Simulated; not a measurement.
Geometry relaxation of NaB30P32 (charge +1) (part 1 of 3)

System: NaB30P32 (defect cell, 63 atoms in the cell, total charge +1).
Method: DFT, PBEsol, PAW, plane waves.

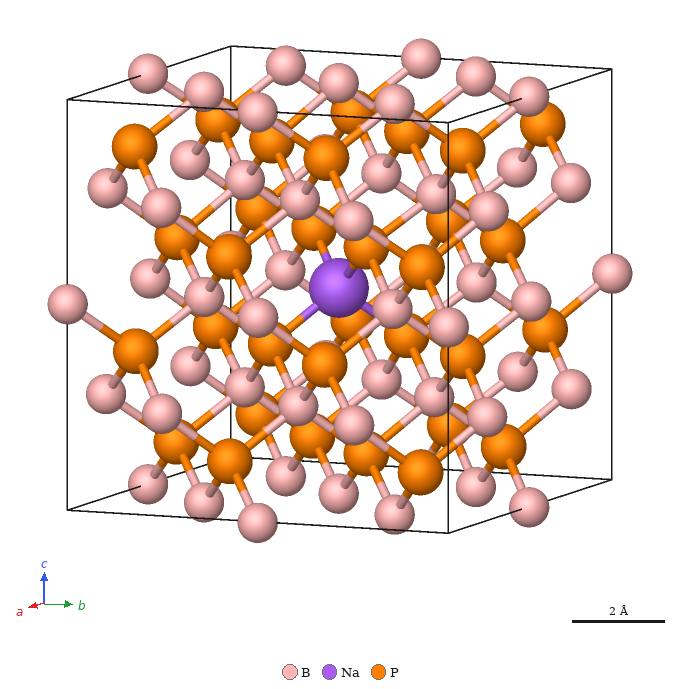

Fig. 1: The starting structure (ball-and-stick view of the cell of the calculation, seen slightly off an axis).

## The input
```yaml
crystal:
  lattice:
    - [9.040378, 0.000000, 0.000000]
    - [0.000000, 9.040378, 0.000000]
    - [0.000000, 0.000000, 9.040378]
  atoms:
    - { symbol: B, position: [0.999770, 0.000820, 0.501742] }
    - { symbol: B, position: [0.003591, 0.501013, 0.997763] }
    - { symbol: B, position: [0.000218, 0.500810, 0.496890] }
    - { symbol: B, position: [0.504694, 0.999410, 0.998486] }
    - { symbol: B, position: [0.498562, 0.002212, 0.498959] }
    - { symbol: B, position: [0.500860, 0.497929, 0.003061] }
    - { symbol: B, position: [0.250781, 0.251883, 0.999096] }
    - { symbol: B, position: [0.249049, 0.249696, 0.500473] }
    - { symbol: B, position: [0.251322, 0.750740, 0.000772] }
    - { symbol: B, position: [0.250767, 0.752507, 0.498961] }
    - { symbol: B, position: [0.746931, 0.250243, 0.000106] }
    - { symbol: B, position: [0.750095, 0.252061, 0.501016] }
    - { symbol: B, position: [0.753343, 0.753088, 0.999338] }
    - { symbol: B, position: [0.752071, 0.747094, 0.499604] }
    - { symbol: B, position: [0.246778, 0.999860, 0.252568] }
    - { symbol: B, position: [0.249449, 0.999435, 0.754960] }
    - { symbol: B, position: [0.246910, 0.501585, 0.247979] }
    - { symbol: B, position: [0.250457, 0.502379, 0.750847] }
    - { symbol: B, position: [0.752179, 0.995327, 0.250272] }
    - { symbol: B, position: [0.751886, 0.999300, 0.751867] }
    - { symbol: B, position: [0.749445, 0.498394, 0.249054] }
    - { symbol: B, position: [0.748093, 0.502186, 0.750688] }
    - { symbol: B, position: [0.999874, 0.248630, 0.248873] }
    - { symbol: B, position: [0.000984, 0.246642, 0.750543] }
    - { symbol: B, position: [0.000040, 0.752650, 0.248881] }
    - { symbol: B, position: [0.999784, 0.750797, 0.746164] }
    - { symbol: B, position: [0.499931, 0.250862, 0.248116] }
    - { symbol: B, position: [0.500481, 0.251432, 0.753074] }
    - { symbol: B, position: [0.500816, 0.748409, 0.252190] }
    - { symbol: B, position: [0.500282, 0.753273, 0.746882] }
    - { symbol: Na, position: [0.501557, 0.498758, 0.504440], spin: 0.222 }
    - { symbol: P, position: [0.122168, 0.124707, 0.126790], spin: 0.222 }
    - { symbol: P, position: [0.122994, 0.124714, 0.627607] }
    - { symbol: P, position: [0.124336, 0.627651, 0.127918] }
    - { symbol: P, position: [0.123854, 0.624714, 0.625559] }
    - { symbol: P, position: [0.624921, 0.125244, 0.124997] }
    - { symbol: P, position: [0.621734, 0.125928, 0.622192] }
    - { symbol: P, position: [0.625945, 0.624223, 0.124431] }
    - { symbol: P, position: [0.627629, 0.625215, 0.628598], spin: 0.222 }
    - { symbol: P, position: [0.375089, 0.374984, 0.120652] }
    - { symbol: P, position: [0.375168, 0.379400, 0.627189], spin: 0.222 }
    - { symbol: P, position: [0.374863, 0.876706, 0.122491] }
    - { symbol: P, position: [0.376505, 0.875035, 0.624662] }
    - { symbol: P, position: [0.878428, 0.374224, 0.124257] }
    - { symbol: P, position: [0.875912, 0.370945, 0.621894] }
    - { symbol: P, position: [0.874293, 0.872990, 0.124268], spin: 0.222 }
    - { symbol: P, position: [0.875972, 0.877338, 0.624496] }
    - { symbol: P, position: [0.375944, 0.121350, 0.373565] }
    - { symbol: P, position: [0.375350, 0.127601, 0.877044] }
    - { symbol: P, position: [0.374051, 0.622001, 0.379199], spin: 0.222 }
    - { symbol: P, position: [0.375612, 0.623494, 0.876627] }
    - { symbol: P, position: [0.874101, 0.125712, 0.377965] }
    - { symbol: P, position: [0.875109, 0.122845, 0.876439], spin: 0.222 }
    - { symbol: P, position: [0.876395, 0.622215, 0.372692] }
    - { symbol: P, position: [0.873238, 0.625444, 0.876131] }
    - { symbol: P, position: [0.125523, 0.375133, 0.369629] }
    - { symbol: P, position: [0.124269, 0.374875, 0.875809] }
    - { symbol: P, position: [0.121832, 0.876863, 0.374185] }
    - { symbol: P, position: [0.127591, 0.873112, 0.875533], spin: 0.222 }
    - { symbol: P, position: [0.626087, 0.373255, 0.377749], spin: 0.222 }
    - { symbol: P, position: [0.625801, 0.376553, 0.872390] }
    - { symbol: P, position: [0.623192, 0.875633, 0.375080] }
    - { symbol: P, position: [0.624682, 0.876539, 0.875778] }
  symmetry: { detect: false }
kpoints:
  mp_grid: { grid: [1, 1, 1], shift: [0.25, 0.25, 0.25] }
hamiltonian:
  xc: pbesol
total_charge: 1
magnetization:
  spin_polarized: true
scf:
  occupations: { method: fermi_dirac, width: 0.01 }
relax:
  f_tol: 0.03
  max_steps: 80
  escape_saddle: false
  adjacent_minimum: "off"
output:
  forces: true
  eigenvalues: true
  populations: true
  charged_corrections: { epsilon: 11 }
```

Run as:
```bash
dft run in.yaml --threads 12 --pin off --max-ram 22800MiB --runs-dir r --events-out ev --progress --plain
```

## Log
```
Pseudopotentials: kind: paw
Functional definition: PBEsol
  exchange = pbesol_x
  correlation = pbesol_c
Crystal: 63 atoms, lattice volume = 738.856 Å³
Basis set: ecut = 420 eV, 14411 PW (Γ), exchange–correlation on 128×128×128 points (8 copies of the dense FFT grid, shifted against one another)
Bands: 193, of which v1, the nominal top of the filled ones, is band 129 counted from 1 (128 counted from 0)
Symmetry: 1 space group operations
k-points: 1
Non-local potential: B, projectors of the file, l = 0: 2, l = 1: 2, l = 2: 1
Non-local potential: Na, projectors of the file, l = 0: 3, l = 1: 2, l = 2: 1
Non-local potential: P, projectors of the file, l = 0: 2, l = 1: 2, l = 2: 2
PAW form: soft (Blöchl's): semilocal exchange-correlation on the pseudo side does not see the compensation charge
PAW frozen core: B, regenerated for the run's functional, and the local potential with it (the file was generated under x = pbe(κ = 0.804, μ = 0.2195149727645171), c = pbe(β = 0.06672455060314922))
PAW frozen core: Na, regenerated for the run's functional, and the local potential with it (the file was generated under x = pbe(κ = 0.804, μ = 0.2195149727645171), c = pbe(β = 0.06672455060314922))
PAW frozen core: P, regenerated for the run's functional, and the local potential with it (the file was generated under x = pbe(κ = 0.804, μ = 0.2195149727645171), c = pbe(β = 0.06672455060314922))
PAW one-centre angular grid: B, 110 points (default); XC on 64 Gauss nodes
PAW one-centre angular grid: Na, 110 points (default); XC on 64 Gauss nodes
PAW one-centre angular grid: P, 110 points (default); XC on 64 Gauss nodes
Initial density: superposition of atomic densities (chi_scale 0.1, normalization cell, long waves kept (reshape's long-wave potential 0.17 eV rms))
Starting moments: Σ|m| = 1.998 μB on 9 of 63 sites
Initial wavefunctions: pseudopotential atomic-orbital guess
Functional: x = pbesol(κ = 0.804, μ = 0.12345679012345678), c = pbesol(β = 0.046)
SCF iter   1: F=—  HF=-29783.816738 eV  |F-HF|=—  |Δ(HF+E_count)|=         —  Δρ=4.68e-2 (↑4.53e-2 ↓4.68e-2)  dr2=1.01e2  dr2_m=1.39e-1  M=0.000 μB ∫|m|=0.365 μB  β_m=0.30  ethr=3.10e-3  ⟨swp⟩=7.5  Hψ=1949  notcnv=0  defer=50
preconditioner: auto → Resta (q_TF=auto, 2.289 Å⁻¹)  ε∞=5.0  [insulator: Δε(μ)=1.120 eV  Ē_g=10.759 eV  σ=0.010 eV  W_gap=1.00  n_scr=146 (ndim 8)  ℏωp=21.6 eV  f_vac=0.000  D(μ)=0.00/eV (n_scr^D=0)  ε∞_Penn≈5.0]
spin=Collinear: Resta preconditioning applied to the charge; magnetization (m = ρ↑ − ρ↓) channel mixes plain (no charge-response kernel on spin).
SCF iter   2: F=—  HF=-29766.453396 eV  |F-HF|=—  |Δ(HF+E_count)|=    1.74e1  Δρ=2.90e-2 (↑2.87e-2 ↓2.90e-2)  dr2=2.82e1  dr2_m=9.95e-2  M=1.779 μB ∫|m|=1.807 μB  β_m=0.30  ethr=3.10e-3  ⟨swp⟩=3.0  Hψ=736  notcnv=0  defer=110
SCF iter   3: F=—  HF=-29759.517454 eV  |F-HF|=—  |Δ(HF+E_count)|=    6.94e0  Δρ=1.47e-2 (↑1.37e-2 ↓1.47e-2)  dr2=1.38e1  dr2_m=4.37e-2  M=1.275 μB ∫|m|=1.303 μB  β_m=0.30  ethr=3.10e-3  ⟨swp⟩=3.0  Hψ=566  notcnv=0  defer=110
SCF iter   4: F=—  HF=-29759.503544 eV  |F-HF|=—  |Δ(HF+E_count)|=   1.39e-2  Δρ=1.31e-2 (↑1.21e-2 ↓1.31e-2)  dr2=1.52e1  dr2_m=4.05e-2  M=0.000 μB ∫|m|=0.294 μB  β_m=0.30  ethr=3.10e-3  ⟨swp⟩=3.0  Hψ=434  notcnv=0  defer=110
SCF iter   5: F=—  HF=-29757.888384 eV  |F-HF|=—  |Δ(HF+E_count)|=    1.62e0  Δρ=5.79e-3 (↑4.96e-3 ↓5.79e-3)  dr2=1.47e0  dr2_m=1.52e-2  M=1.353 μB ∫|m|=1.369 μB  β_m=0.30  ethr=3.10e-3  ⟨swp⟩=2.0  Hψ=416  notcnv=0  defer=110
SCF iter   6: F=—  HF=-29758.335380 eV  |F-HF|=—  |Δ(HF+E_count)|=   4.47e-1  Δρ=7.76e-3 (↑7.35e-3 ↓7.76e-3)  dr2=8.60e0  dr2_m=2.09e-2  M=0.000 μB ∫|m|=0.251 μB  β_m=0.30  ethr=5.69e-4  ⟨swp⟩=2.5  Hψ=521  notcnv=0  defer=110
SCF iter   7: F=—  HF=-29757.739891 eV  |F-HF|=—  |Δ(HF+E_count)|=   5.95e-1  Δρ=2.64e-3 (↑1.75e-3 ↓2.64e-3)  dr2=3.68e-1  dr2_m=9.24e-3  M=1.099 μB ∫|m|=1.115 μB  β_m=0.30  ethr=5.69e-4  ⟨swp⟩=2.0  Hψ=426  notcnv=0  defer=110
SCF iter   8: F=—  HF=-29757.742852 eV  |F-HF|=—  |Δ(HF+E_count)|=   2.96e-3  Δρ=2.63e-3 (↑1.88e-3 ↓2.63e-3)  dr2=1.68e-1  dr2_m=2.53e-2  M=1.749 μB ∫|m|=1.757 μB  β_m=0.30  ethr=1.43e-4  ⟨swp⟩=1.0  Hψ=360  notcnv=0  defer=110
SCF iter   9: F=—  HF=-29757.760879 eV  |F-HF|=—  |Δ(HF+E_count)|=   1.80e-2  Δρ=2.19e-3 (↑1.70e-3 ↓2.19e-3)  dr2=6.52e-2  dr2_m=2.02e-2  M=1.985 μB ∫|m|=1.993 μB  β_m=1.00  ethr=6.52e-5  ⟨swp⟩=2.0  Hψ=308  notcnv=0  defer=110
SCF iter  10: F=—  HF=-29757.793778 eV  |F-HF|=—  |Δ(HF+E_count)|=   3.29e-2  Δρ=1.43e-3 (↑7.24e-4 ↓1.43e-3)  dr2=7.26e-2  dr2_m=3.37e-3  M=2.000 μB ∫|m|=2.041 μB  β_m=0.30  ethr=2.53e-5  ⟨swp⟩=2.5  Hψ=509  notcnv=0  defer=110
SCF iter  11: F=—  HF=-29757.802901 eV  |F-HF|=—  |Δ(HF+E_count)|=   9.12e-3  Δρ=2.37e-3 (↑6.03e-4 ↓2.37e-3)  dr2=1.59e-1  dr2_m=8.50e-3  M=2.000 μB ∫|m|=2.052 μB  β_m=0.30  ethr=2.53e-5  ⟨swp⟩=3.0  Hψ=451  notcnv=0  defer=110
SCF iter  12: F=—  HF=-29757.794278 eV  |F-HF|=—  |Δ(HF+E_count)|=   8.62e-3  Δρ=1.30e-3 (↑3.56e-4 ↓1.30e-3)  dr2=3.06e-2  dr2_m=3.33e-3  M=2.000 μB ∫|m|=2.054 μB  β_m=0.30  ethr=2.53e-5  ⟨swp⟩=2.0  Hψ=308  notcnv=0  defer=110
SCF iter  13: F=—  HF=-29757.793074 eV  |F-HF|=—  |Δ(HF+E_count)|=   1.20e-3  Δρ=7.17e-4 (↑2.57e-4 ↓7.17e-4)  dr2=5.42e-3  dr2_m=1.48e-3  M=2.000 μB ∫|m|=2.055 μB  β_m=0.30  ethr=1.18e-5  ⟨swp⟩=2.0  Hψ=366  notcnv=0  defer=110
Mixer restart at iter 13: flushing history
spin-set hold released at iteration 13 (site moments contracting): the magnetisation degrees of freedom join the quasi-Newton model from the next iteration; the mixer history was flushed
SCF iter  14: F=—  HF=-29757.793820 eV  |F-HF|=—  |Δ(HF+E_count)|=   7.47e-4  Δρ=3.81e-4 (↑2.42e-4 ↓3.81e-4)  dr2=5.75e-4  dr2_m=6.14e-4  M=2.000 μB ∫|m|=2.055 μB  β_m=0.42  ethr=2.10e-6  ⟨swp⟩=1.5  Hψ=370  notcnv=0  defer=110
SCF iter  15: F=—  HF=-29757.794531 eV  |F-HF|=—  |Δ(HF+E_count)|=   7.11e-4  Δρ=3.40e-4 (↑1.48e-4 ↓3.40e-4)  dr2=1.15e-3  dr2_m=3.78e-4  M=2.000 μB ∫|m|=2.060 μB  β_m=0.42  ethr=2.23e-7  ⟨swp⟩=3.0  Hψ=513  notcnv=0  defer=110
SCF iter  16: F=—  HF=-29757.794944 eV  |F-HF|=—  |Δ(HF+E_count)|=   4.13e-4  Δρ=1.58e-4 (↑8.19e-5 ↓1.58e-4)  dr2=2.07e-4  dr2_m=8.72e-5  M=2.000 μB ∫|m|=2.065 μB  β_m=0.45  ethr=2.23e-7  ⟨swp⟩=2.5  Hψ=537  notcnv=0  defer=110
SCF iter  17: F=—  HF=-29757.795068 eV  |F-HF|=—  |Δ(HF+E_count)|=   1.24e-4  Δρ=6.23e-5 (↑4.12e-5 ↓6.23e-5)  dr2=2.32e-5  dr2_m=1.60e-5  M=2.000 μB ∫|m|=2.068 μB  β_m=0.73  ethr=8.01e-8  ⟨swp⟩=2.5  Hψ=535  notcnv=0  defer=110
SCF iter  18: F=—  HF=-29757.795095 eV  |F-HF|=—  |Δ(HF+E_count)|=   2.68e-5  Δρ=4.14e-5 (↑1.41e-5 ↓4.14e-5)  dr2=2.83e-5  dr2_m=4.44e-6  M=2.000 μB ∫|m|=2.069 μB  β_m=0.75  ethr=8.72e-9  ⟨swp⟩=17.5  Hψ=2638  notcnv=0
SCF iter  19: F=—  HF=-29757.795098 eV  |F-HF|=—  |Δ(HF+E_count)|=   2.70e-6  Δρ=1.68e-5 (↑1.12e-5 ↓1.68e-5)  dr2=3.56e-6  dr2_m=1.11e-6  M=2.000 μB ∫|m|=2.069 μB  β_m=0.87  ethr=8.72e-9  ⟨swp⟩=3.0  Hψ=1301  notcnv=0
SCF iter  20: F=—  HF=-29757.795100 eV  |F-HF|=—  |Δ(HF+E_count)|=   1.84e-6  Δρ=1.23e-5 (↑6.41e-6 ↓1.23e-5)  dr2=3.31e-6  dr2_m=3.64e-7  M=2.000 μB ∫|m|=2.069 μB  β_m=0.76  ethr=1.38e-9  ⟨swp⟩=5.0  Hψ=1198  notcnv=0
relax step   1: F+E_penalty+E_count = -29757.79509998 eV  Δ(F+E_penalty+E_count) = +0.000e0 eV  max|allowed force component| = 5.963e0 eV/Å  Δτ_max = 0.0000 Å  (22 SCF iters, dr2 threshold 2.25e-5 eV, accepted)
Initial density: handed on by an earlier stage of this run
Starting moments: Σ|m| = 1.998 μB on 9 of 63 sites; this step starts from the density that it was given
Initial wavefunctions: those handed on with the density
preconditioner: auto → Kerker (q_TF=auto, 2.289 Å⁻¹)  [metal: Δε(μ)=0.020 eV  Ē_g=10.588 eV  σ=0.010 eV  W_gap=0.45  n_scr=146 (ndim 8)  ℏωp=21.6 eV  f_vac=0.000  D(μ)=45.62/eV (n_scr^D=460)]
spin=Collinear: Kerker preconditioning applied to the charge; magnetization (m = ρ↑ − ρ↓) channel mixes plain (no charge-response kernel on spin).
preconditioner: auto → Resta (q_TF=auto, 2.289 Å⁻¹)  ε∞=5.2  [insulator: Δε(μ)=0.032 eV  Ē_g=10.587 eV  σ=0.010 eV  W_gap=0.66  n_scr=146 (ndim 8)  ℏωp=21.6 eV  f_vac=0.000  D(μ)=35.39/eV (n_scr^D=304)  ε∞_Penn≈5.2]
spin=Collinear: Resta preconditioning applied to the charge; magnetization (m = ρ↑ − ρ↓) channel mixes plain (no charge-response kernel on spin).
relax step   2: F+E_penalty+E_count = -29762.70821489 eV  Δ(F+E_penalty+E_count) = -4.913e0 eV  max|allowed force component| = 2.849e0 eV/Å  Δτ_max = 0.1949 Å  (10 SCF iters, dr2 threshold 1.00e-4 eV, accepted)
preconditioner: auto → Resta (q_TF=auto, 2.289 Å⁻¹)  ε∞=5.1  [insulator: Δε(μ)=0.058 eV  Ē_g=10.608 eV  σ=0.010 eV  W_gap=0.89  n_scr=146 (ndim 8)  ℏωp=21.6 eV  f_vac=0.000  D(μ)=10.29/eV (n_scr^D=56)  ε∞_Penn≈5.1]
spin=Collinear: Resta preconditioning applied to the charge; magnetization (m = ρ↑ − ρ↓) channel mixes plain (no charge-response kernel on spin).
relax step   3: F+E_penalty+E_count = -29764.42781597 eV  Δ(F+E_penalty+E_count) = -1.720e0 eV  max|allowed force component| = 7.789e-1 eV/Å  Δτ_max = 0.1948 Å  (11 SCF iters, dr2 threshold 1.00e-4 eV, accepted)
preconditioner: auto → Resta (q_TF=auto, 2.289 Å⁻¹)  ε∞=5.1  [insulator: Δε(μ)=0.180 eV  Ē_g=10.604 eV  σ=0.010 eV  W_gap=1.00  n_scr=146 (ndim 8)  ℏωp=21.6 eV  f_vac=0.000  D(μ)=0.03/eV (n_scr^D=0)  ε∞_Penn≈5.1]
spin=Collinear: Resta preconditioning applied to the charge; magnetization (m = ρ↑ − ρ↓) channel mixes plain (no charge-response kernel on spin).
```
